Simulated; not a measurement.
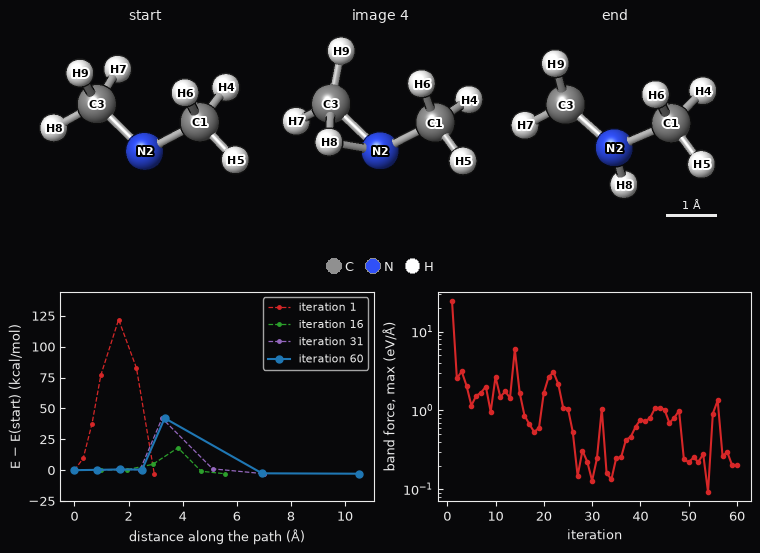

A search for the minimum-energy path of C2H6N (multiplicity 2) by the nudged elastic band. Images are numbered from 0 (start) to 6 (end). The plot follows the band through its iterations. A ball-and-stick model, seen at a tilt.

Theory: UKS PBE0/def2-SVP. Set-up: 5 movable images; climbing image; force threshold 0.05 eV/Å; iteration limit 60; starting path through a guess of the saddle point.

Question: Did the band converge, and can the barrier be trusted?

Answer: The result isn't final. The band hadn't converged when the run stopped after 60 iterations. The largest component of the band force went from 24 to 0.2 eV/Å. The barrier read from it is provisional, though the highest image hardly moved in the last two iterations. The first iteration put the highest image at 122.0 kcal/mol. The energy climbs by 42.1 kcal/mol to image 4 and then falls by 45.0 kcal/mol, so the end point sits at −2.9 kcal/mol.

Cost: 8 min on 2 threads of Arm Neoverse V1, on a shared host, peak memory 0.18 GiB.
